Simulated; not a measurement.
# Unfolded bands of a ZnS–CdS alloy

An alloy of ZnS and CdS with 25 % of CdS (Zn₃CdS₄, 16 atoms in one periodic arrangement; its atoms are relaxed, its cell lies between those of the end members). It has the zinc-blende structure, where CdS usually takes the wurtzite one. Each dot is a level of the alloy's cell, equal ones taken together; its area is the share that it holds at that wave vector k of the small cell. Taken from an LDA calculation by the program (a plane-wave cutoff of 420 eV and 4 × 4 × 4 k-points). Zero is the highest filled state on the path.

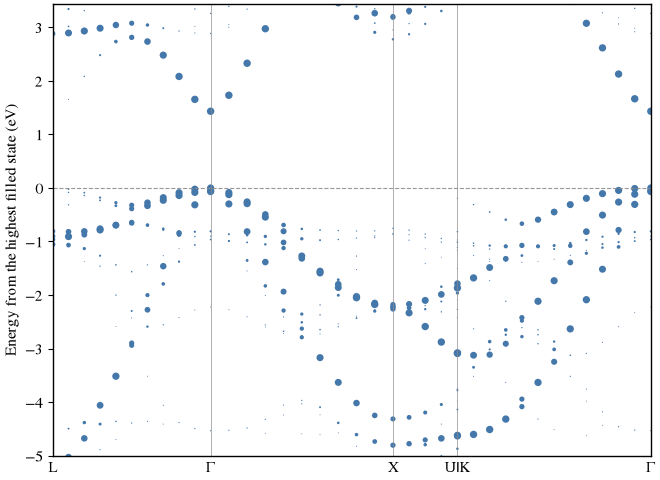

The table counts levels that hold over a fifth of a state; what lies within 0.08 eV is counted together and can hold more than one state. Of the labelled points, Γ has the lowest empty level, at 1.43 eV.

| point | highest filled level (eV) | small-cell states held | lowest empty level (eV) | small-cell states held  |
| --- | --- | --- | --- | --- |
| L | −0.81 | 0.45 | 2.88 | 0.87 |
| Γ | 0.00 | 2.69 | 1.43 | 0.96 |
| X | −2.18 | 1.43 | 3.19 | 0.89 |
| U | −1.79 | 0.74 | 3.88 | 0.74 |
| K | −1.87 | 0.94 | 3.67 | 0.28 |

One arrangement and one direction of each kind are shown; averaging over many would merge split levels into broadened bands. The functional's gaps are too small as a rule. Spin–orbit coupling is left out.

Cost of the run (SCF, states at listed k-points and DOS, LDA, Zn3CdS4, 16 atoms, k-mesh 4×4×4, cutoff 420 eV): 78 s of wall time on 4 threads of Arm Neoverse V1, shared host.
